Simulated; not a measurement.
Geometry relaxation, with input and output: GeSiN (part 1 of 2)

GeSiN (slab, 3 atoms in the cell), computed with DFT PBE+D3(BJ), scalar-relativistic, plane waves, PAW, PAW set soft_1, spin-polarised.

The input holds or restrains some coordinates. Forces given for the steps count only the free coordinates. Figures and captions count atoms from 1; the log counts them from 0 in places.

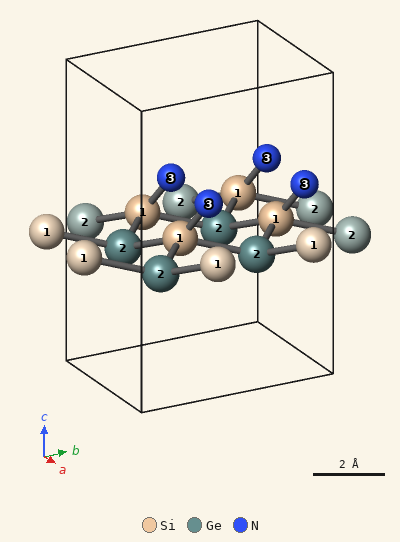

The structure as given in the input (ball-and-stick view of the 2 × 2 repeat of the cell, with the vacuum cut short, seen slightly off an axis; neighbours outside the cell are drawn fainter; atoms are numbered from 1 in the order of the input). An atom can appear more than once, as a periodic image. Near neighbours in the periodic cell (some may lie outside the picture): Si has 3 Ge at 2.34 Å and 1 N at 1.62 Å; Ge has 3 Si at 2.34 Å; N has 1 Si at 1.62 Å.

## Input file
```yaml
crystal:
  lattice:
    - [3.9206517267, 0.0, 0.0]
    - [-1.9603258633, 3.3953839947, 0.0]
    - [0.0, 0.0, 16.0880094219]
  atoms:
    - { symbol: Si, position: [0.3333333333, 0.6666666667, 0.2851819204] }
    - { symbol: Ge, position: [0.6666666667, 0.3333333333, 0.2486323755] }
    - { symbol: "N", position: [0.6666666667, 0.8333333333, 0.3575366619], spin: 3.0 }
basis:
  ecutwfc: 420
kpoints:
  mp_grid: { grid: [9, 9, 1] }
hamiltonian:
  xc: pbe
  pseudopotentials: { kind: paw, paw: { folder: soft_1 } }
  dispersion: d3bj
scf:
  occupations: { method: gaussian, width: 0.1 }
output:
  forces: true
  eigenvalues: true
  populations: true
magnetization:
  spin_polarized: true
relax:
  adjacent_minimum: "off"
  f_tol: 0.025
  max_steps: 16
  constraints: [{ sites: [0, 1] }, { sites: [2], fix: xy }]
efield:
  axis: 3
  dipole_correction: true
  ramp_width: 0.04
```

Run on 1 thread of Arm Neoverse V2, 24 GiB of memory available, shared host.

Command:
```bash
dft run input.yaml --threads 1 --pin off --max-ram 3072MiB --backend cpu --events-out ev --progress --plain --runs-dir out
```

## Log
```
Engine: dft, aarch64-unknown-linux-gnu
Pseudopotentials: kind: paw
Pseudopotential: Si, paw, valence charge 4, recommended cutoff 420 eV (normal), [file]
Pseudopotential: Ge, paw, valence charge 14, recommended cutoff 420 eV (normal), [file]
Pseudopotential: N, paw, valence charge 5, recommended cutoff 420 eV (normal), [file]
Functional definition: PBE
  parameter kappa = 0.804
  parameter beta = 0.06672455060314922
  exchange = pbe_x(kappa = kappa, mu = beta*pi^2/3)
  correlation = pbe_c(beta = beta)
Crystal: 3 atoms, lattice volume = 214.165 Å³
Basis set: ecut = 420 eV, 4229 PW (Γ), exchange–correlation on 54×54×216 points (8 copies of the dense FFT grid, shifted against one another)
Bands: 17, of which v1, the nominal top of the filled ones, is band 12 counted from 1 (11 counted from 0)
Symmetry: 2 space group operations
k-points: 25 of 81 (time reversal used)
Non-local potential: Si, projectors of the file, l = 0: 2, l = 1: 2, l = 2: 1
Non-local potential: Ge, projectors of the file, l = 0: 2, l = 1: 2, l = 2: 3, l = 3: 1
Non-local potential: N, projectors of the file, l = 0: 2, l = 1: 2, l = 2: 1
PAW form: soft (Blöchl's): semilocal exchange-correlation on the pseudo side does not see the compensation charge
PAW one-centre angular grid: Si, 110 points (default); XC on 64 Gauss nodes
PAW one-centre angular grid: Ge, 590 points (default); XC on 64 Gauss nodes
PAW one-centre angular grid: N, 110 points (default); XC on 64 Gauss nodes
Initial density: superposition of atomic densities (neutral atoms: chi_scale 0, normalization atom)
Starting moments: Σ|m| = 3 μB on 1 of 3 sites
Initial wavefunctions: pseudopotential atomic-orbital guess
Functional: x = pbe(κ = 0.804, μ = 0.2195149727645171), c = pbe(β = 0.06672455060314922)
SCF iter   1: F=—  HF=-5311.634192 eV  |F-HF|=—  |Δ(HF+E_count)|=         —  Δρ=5.61e-2 (↑1.60e-2 ↓5.61e-2)  dr2=1.14e1  dr2_m=2.07e0  M=0.990 μB ∫|m|=1.348 μB  β_m=0.30  ethr=3.10e-3  p=-0.000 e·Å  D=-9.18e-7 V/Å  ΔV_dip=0.00 eV  dr2_dipole=1.21e0  V_vac-E_F(+/−)=6.65/6.65 eV  ⟨swp⟩=8.8  Hψ=6197  notcnv=0
efield: sawtooth ramp at fractional position 0.7831 (placed from the atoms, in the widest stretch of the axis that holds none; the zero of the levels goes with the place), width 0.0400; the density the first Hamiltonian is built on has a dipole p = -0.000 e·Å; the dipole correction subtracts the counter field D = -9.18e-7 V/Å, which shifts the + side's vacuum level by +0.00 eV against the − side's; the planar-averaged density in the ramp window peaks in size at 1.2e-6 e/Å³
preconditioner: auto → none  [insulator: Δε(μ)=0.195 eV  Ē_g=10.048 eV  σ=0.100 eV  W_gap=0.68  n_scr=14 (ndim 8)  ℏωp=8.8 eV  f_vac=0.661  D(μ)=0.30/eV (n_scr^D=2)  ε∞_Penn≈1.8]
SCF iter   2: F=—  HF=-5313.475320 eV  |F-HF|=—  |Δ(HF+E_count)|=    1.84e0  Δρ=4.86e-2 (↑4.86e-2 ↓1.61e-2)  dr2=2.55e1  dr2_m=9.26e-1  M=1.161 μB ∫|m|=1.465 μB  β_m=0.30  ethr=3.10e-3  p=-0.508 e·Å  D=-4.29e-1 V/Å  ΔV_dip=6.91 eV  dr2_dipole=5.14e0  V_vac-E_F(+/−)=8.97/2.06 eV  ⟨swp⟩=6.3  Hψ=2941  notcnv=0  defer=49  κ⁻¹=1.0e0(r=1)
preconditioner: auto → LDOS  [metal: Δε(μ)=0.044 eV  Ē_g=9.099 eV  σ=0.100 eV  W_gap=0.24  n_scr=14 (ndim 8)  ℏωp=9.1 eV  f_vac=0.672  D(μ)=1.83/eV (n_scr^D=6)]
spin=Collinear: LDOS preconditioning applied to the charge; magnetization (m = ρ↑ − ρ↓) channel mixes plain (no charge-response kernel on spin).
SCF iter   3: F=—  HF=-5311.001050 eV  |F-HF|=—  |Δ(HF+E_count)|=    2.47e0  Δρ=2.49e-2 (↑1.35e-2 ↓2.49e-2)  dr2=1.01e0  dr2_m=6.15e-1  M=0.956 μB ∫|m|=1.297 μB  β_m=0.30  ethr=3.10e-3  p=-0.160 e·Å  D=-1.35e-1 V/Å  ΔV_dip=2.17 eV  dr2_dipole=4.66e-2  V_vac-E_F(+/−)=7.36/5.19 eV  ⟨swp⟩=4.8  Hψ=2392  notcnv=0  defer=48  κ⁻¹=1.2e-3(r=2)
SCF iter   4: F=—  HF=-5311.090475 eV  |F-HF|=—  |Δ(HF+E_count)|=   8.94e-2  Δρ=1.77e-2 (↑1.77e-2 ↓9.88e-3)  dr2=6.35e-1  dr2_m=3.37e-1  M=0.957 μB ∫|m|=1.262 μB  β_m=0.30  ethr=3.10e-3  p=-0.231 e·Å  D=-1.95e-1 V/Å  ΔV_dip=3.14 eV  dr2_dipole=1.02e-1  V_vac-E_F(+/−)=7.17/4.03 eV  ⟨swp⟩=3.2  Hψ=1756  notcnv=0  defer=56  κ⁻¹=2.7e-4(r=3)
SCF iter   5: F=—  HF=-5311.133950 eV  |F-HF|=—  |Δ(HF+E_count)|=   4.35e-2  Δρ=1.18e-2 (↑9.51e-3 ↓1.18e-2)  dr2=6.31e-2  dr2_m=2.19e-1  M=0.946 μB ∫|m|=1.198 μB  β_m=0.30  ethr=2.76e-3  p=-0.175 e·Å  D=-1.48e-1 V/Å  ΔV_dip=2.37 eV  dr2_dipole=9.85e-3  V_vac-E_F(+/−)=6.74/4.36 eV  ⟨swp⟩=2.3  Hψ=1138  notcnv=0  defer=56  κ⁻¹=8.6e-5(r=4)
SCF iter   6: F=—  HF=-5311.199090 eV  |F-HF|=—  |Δ(HF+E_count)|=   6.51e-2  Δρ=8.62e-3 (↑8.62e-3 ↓7.98e-3)  dr2=2.93e-3  dr2_m=1.35e-1  M=0.932 μB ∫|m|=1.155 μB  β_m=0.30  ethr=2.74e-4  p=-0.193 e·Å  D=-1.63e-1 V/Å  ΔV_dip=2.62 eV  dr2_dipole=1.01e-4  V_vac-E_F(+/−)=6.74/4.12 eV  ⟨swp⟩=2.2  Hψ=1337  notcnv=0  defer=51  κ⁻¹=1.1e-5(r=5)
SCF iter   7: F=—  HF=-5311.241318 eV  |F-HF|=—  |Δ(HF+E_count)|=   4.22e-2  Δρ=6.89e-3 (↑6.55e-3 ↓6.89e-3)  dr2=1.96e-3  dr2_m=8.84e-2  M=0.911 μB ∫|m|=1.111 μB  β_m=1.20  ethr=1.27e-5  p=-0.192 e·Å  D=-1.62e-1 V/Å  ΔV_dip=2.61 eV  dr2_dipole=2.65e-4  V_vac-E_F(+/−)=6.72/4.11 eV  ⟨swp⟩=2.2  Hψ=1223  notcnv=0  defer=50
Mixer restart at iter 7: flushing history
spin-set hold released at iteration 7 (site moments contracting): the magnetisation degrees of freedom join the quasi-Newton model from the next iteration; the mixer history was flushed
SCF iter   8: F=—  HF=-5311.302025 eV  |F-HF|=—  |Δ(HF+E_count)|=   6.07e-2  Δρ=2.08e-3 (↑1.69e-3 ↓2.08e-3)  dr2=1.10e-2  dr2_m=5.86e-3  M=0.833 μB ∫|m|=0.977 μB  β_m=0.35  ethr=8.52e-6  p=-0.193 e·Å  D=-1.63e-1 V/Å  ΔV_dip=2.63 eV  dr2_dipole=1.78e-3  V_vac-E_F(+/−)=6.72/4.09 eV  ⟨swp⟩=3.0  Hψ=1540  notcnv=0  defer=50
density mixer auto → msr1: a metal under ldos (density of states about μ 0.93 of a free-electron gas's, 14 screened modes)
SCF iter   9: F=—  HF=-5311.311197 eV  |F-HF|=—  |Δ(HF+E_count)|=   9.17e-3  Δρ=1.35e-3 (↑1.35e-3 ↓1.34e-3)  dr2=3.24e-3  dr2_m=3.02e-3  M=0.816 μB ∫|m|=0.943 μB  β_m=0.68  ethr=8.52e-6  p=-0.197 e·Å  D=-1.67e-1 V/Å  ΔV_dip=2.68 eV  dr2_dipole=4.66e-4  V_vac-E_F(+/−)=6.76/4.08 eV  ⟨swp⟩=2.2  Hψ=1293  notcnv=0  defer=47
SCF iter  10: F=—  HF=-5311.323382 eV  |F-HF|=—  |Δ(HF+E_count)|=   1.22e-2  Δρ=5.83e-4 (↑5.83e-4 ↓4.66e-4)  dr2=1.27e-4  dr2_m=5.21e-4  M=0.776 μB ∫|m|=0.864 μB  β_m=0.84  ethr=8.52e-6  p=-0.203 e·Å  D=-1.72e-1 V/Å  ΔV_dip=2.76 eV  dr2_dipole=9.28e-6  V_vac-E_F(+/−)=6.81/4.05 eV  ⟨swp⟩=3.0  Hψ=1324  notcnv=0  defer=47
SCF iter  11: F=—  HF=-5311.324523 eV  |F-HF|=—  |Δ(HF+E_count)|=   1.14e-3  Δρ=3.10e-4 (↑3.10e-4 ↓1.75e-4)  dr2=2.08e-4  dr2_m=1.04e-4  M=0.763 μB ∫|m|=0.836 μB  β_m=0.92  ethr=5.52e-7  p=-0.205 e·Å  D=-1.73e-1 V/Å  ΔV_dip=2.78 eV  dr2_dipole=3.19e-5  V_vac-E_F(+/−)=6.83/4.04 eV  ⟨swp⟩=3.2  Hψ=1795  notcnv=0  defer=45
SCF iter  12: F=—  HF=-5311.324736 eV  |F-HF|=—  |Δ(HF+E_count)|=   2.13e-4  Δρ=6.00e-5 (↑4.59e-5 ↓6.00e-5)  dr2=4.11e-6  dr2_m=4.68e-6  M=0.755 μB ∫|m|=0.820 μB  β_m=0.94  ethr=5.52e-7  p=-0.204 e·Å  D=-1.73e-1 V/Å  ΔV_dip=2.78 eV  dr2_dipole=2.26e-8  V_vac-E_F(+/−)=6.82/4.05 eV  ⟨swp⟩=3.0  Hψ=1668  notcnv=0  defer=45
SCF iter  13: F=—  HF=-5311.324748 eV  |F-HF|=—  |Δ(HF+E_count)|=   1.24e-5  Δρ=2.01e-5 (↑2.01e-5 ↓1.94e-5)  dr2=1.03e-6  dr2_m=4.64e-7  M=0.754 μB ∫|m|=0.818 μB  β_m=0.85  ethr=1.79e-8  p=-0.204 e·Å  D=-1.73e-1 V/Å  ΔV_dip=2.78 eV  dr2_dipole=7.65e-10  V_vac-E_F(+/−)=6.82/4.05 eV  ⟨swp⟩=13.9  Hψ=5731  notcnv=0
SCF iter  14: F=—  HF=-5311.324748 eV  |F-HF|=—  |Δ(HF+E_count)|=   9.70e-8  Δρ=8.64e-6 (↑8.64e-6 ↓8.07e-6)  dr2=1.07e-7  dr2_m=1.12e-7  M=0.754 μB ∫|m|=0.817 μB  β_m=0.83  ethr=4.46e-9  p=-0.204 e·Å  D=-1.73e-1 V/Å  ΔV_dip=2.78 eV  dr2_dipole=7.62e-9  V_vac-E_F(+/−)=6.82/4.05 eV  ⟨swp⟩=5.8  Hψ=3442  notcnv=0
SCF iter  15: F=-5311.324748 eV  HF=-5311.324748 eV  |F-HF|=6.07e-8  |Δ(HF+E_count)|=   1.84e-7  Δρ=3.20e-6 (↑3.20e-6 ↓2.71e-6)  dr2=9.47e-9  dr2_m=1.50e-8  M=0.754 μB ∫|m|=0.817 μB  ethr=4.67e-10  p=-0.204 e·Å  D=-1.73e-1 V/Å  ΔV_dip=2.78 eV  dr2_dipole=3.93e-10  V_vac-E_F(+/−)=6.82/4.05 eV  ⟨swp⟩=5.0  Hψ=2896  notcnv=0
SCF 1 converged in 15 iterations: F = -5311.324748 eV  dr2 = 9.47e-9
  greatest PAW one-centre occupation: 0.998 electrons in one spin orbital (limit 2), on the Ge atom at site 1 (counted from 0), in its partial waves of l = 2
relax step   1: F+E_penalty+E_count = -5311.32474836 eV  Δ(F+E_penalty+E_count) = +0.000e0 eV  max|allowed force component| = 1.007e0 eV/Å  Δτ_max = 0.0000 Å  (15 SCF iters, dr2 threshold 1.56e-5 eV, accepted)
Initial density: handed on by an earlier stage of this run
Starting moments: Σ|m| = 3 μB on 1 of 3 sites; this step starts from the density that it was given
Initial wavefunctions: those handed on with the density
iter 1 solved again at ethr=4.86e-5 eV; its pass at ethr=3.10e-3 eV (dr2=1.12e-2 eV) is discarded
SCF iter   1: F=—  HF=-5311.339713 eV  |F-HF|=—  |Δ(HF+E_count)|=         —  Δρ=2.21e-3 (↑1.63e-3 ↓2.21e-3)  dr2=1.14e-2  dr2_m=5.34e-3  M=0.777 μB ∫|m|=0.843 μB  β_m=1.20  ethr=4.86e-5  p=-0.204 e·Å  D=-1.73e-1 V/Å  ΔV_dip=2.78 eV  dr2_dipole=6.67e-4  V_vac-E_F(+/−)=6.79/4.02 eV  ⟨swp⟩=1.2  Hψ=3090  notcnv=0  defer=44
efield: sawtooth ramp at fractional position 0.7831 (handed on by an earlier solve), width 0.0400; the density the first Hamiltonian is built on has a dipole p = -0.204 e·Å; the dipole correction subtracts the counter field D = -1.73e-1 V/Å, which shifts the + side's vacuum level by +2.78 eV against the − side's; the planar-averaged density in the ramp window peaks in size at 6.9e-7 e/Å³
preconditioner: auto → LDOS  [metal: Δε(μ)=0.018 eV  Ē_g=9.539 eV  σ=0.100 eV  W_gap=0.10  n_scr=14 (ndim 8)  ℏωp=9.1 eV  f_vac=0.680  D(μ)=1.57/eV (n_scr^D=4)]
spin=Collinear: LDOS preconditioning applied to the charge; magnetization (m = ρ↑ − ρ↓) channel mixes plain (no charge-response kernel on spin).
SCF iter   2: F=—  HF=-5311.344596 eV  |F-HF|=—  |Δ(HF+E_count)|=   4.88e-3  Δρ=8.36e-4 (↑6.20e-4 ↓8.36e-4)  dr2=4.79e-3  dr2_m=1.45e-4  M=0.794 μB ∫|m|=0.859 μB  β_m=0.33  ethr=4.86e-5  p=-0.205 e·Å  D=-1.73e-1 V/Å  ΔV_dip=2.78 eV  dr2_dipole=1.90e-4  V_vac-E_F(+/−)=6.80/4.02 eV  ⟨swp⟩=2.0  Hψ=1132  notcnv=0  defer=44
density mixer auto → msr1: a metal under ldos (density of states about μ 1.02 of a free-electron gas's, 14 screened modes)
SCF iter   3: F=—  HF=-5311.343862 eV  |F-HF|=—  |Δ(HF+E_count)|=   7.34e-4  Δρ=5.61e-4 (↑5.61e-4 ↓4.95e-4)  dr2=1.44e-3  dr2_m=2.63e-4  M=0.800 μB ∫|m|=0.866 μB  β_m=0.63  ethr=2.08e-5  p=-0.205 e·Å  D=-1.74e-1 V/Å  ΔV_dip=2.79 eV  dr2_dipole=4.74e-5  V_vac-E_F(+/−)=6.82/4.02 eV  ⟨swp⟩=1.4  Hψ=913  notcnv=0  defer=44
SCF iter   4: F=—  HF=-5311.344088 eV  |F-HF|=—  |Δ(HF+E_count)|=   2.26e-4  Δρ=1.18e-4 (↑1.18e-4 ↓1.15e-4)  dr2=8.50e-6  dr2_m=2.25e-5  M=0.804 μB ∫|m|=0.872 μB  β_m=0.74  ethr=6.27e-6  p=-0.207 e·Å  D=-1.74e-1 V/Å  ΔV_dip=2.81 eV  dr2_dipole=3.81e-8  V_vac-E_F(+/−)=6.84/4.03 eV  ⟨swp⟩=2.0  Hψ=1041  notcnv=0  defer=44
iter 5 did not close the SCF: its close was put off for a magnetic moment that had not settled (scf_convergence_deferred on its scf_iter line)
SCF iter   5: F=-5311.344151 eV  HF=-5311.344143 eV  |F-HF|=8.21e-6  |Δ(HF+E_count)|=   5.50e-5  Δρ=7.22e-5 (↑7.22e-5 ↓6.68e-5)  dr2=7.09e-7  dr2_m=9.16e-6  M=0.807 μB ∫|m|=0.876 μB  β_m=0.87  ethr=3.69e-8  p=-0.207 e·Å  D=-1.75e-1 V/Å  ΔV_dip=2.81 eV  dr2_dipole=3.74e-9  V_vac-E_F(+/−)=6.84/4.03 eV  ⟨swp⟩=11.6  Hψ=4381  notcnv=0
iter 6 did not close the SCF: its close was put off for a magnetic moment that had not settled (scf_convergence_deferred on its scf_iter line)
SCF iter   6: F=-5311.344160 eV  HF=-5311.344158 eV  |F-HF|=1.66e-6  |Δ(HF+E_count)|=   1.55e-5  Δρ=2.78e-5 (↑2.78e-5 ↓1.49e-5)  dr2=8.77e-7  dr2_m=7.76e-7  M=0.810 μB ∫|m|=0.880 μB  β_m=0.93  ethr=3.08e-9  p=-0.207 e·Å  D=-1.75e-1 V/Å  ΔV_dip=2.81 eV  dr2_dipole=3.01e-10  V_vac-E_F(+/−)=6.84/4.03 eV  ⟨swp⟩=3.6  Hψ=3991  notcnv=0
SCF iter   7: F=-5311.344161 eV  HF=-5311.344161 eV  |F-HF|=1.21e-7  |Δ(HF+E_count)|=   2.66e-6  Δρ=5.70e-6 (↑5.70e-6 ↓4.41e-6)  dr2=1.98e-7  dr2_m=2.12e-8  M=0.811 μB ∫|m|=0.881 μB  ethr=3.08e-9  p=-0.207 e·Å  D=-1.75e-1 V/Å  ΔV_dip=2.81 eV  dr2_dipole=3.46e-9  V_vac-E_F(+/−)=6.84/4.03 eV  ⟨swp⟩=4.4  Hψ=3443  notcnv=0
SCF 2 converged in 7 iterations: F = -5311.344161 eV  dr2 = 1.98e-7
relax step   2: F+E_penalty+E_count = -5311.34416121 eV  Δ(F+E_penalty+E_count) = -1.941e-2 eV  max|allowed force component| = 6.377e-1 eV/Å  Δτ_max = 0.0237 Å  (7 SCF iters, dr2 threshold 6.33e-5 eV, accepted)
```
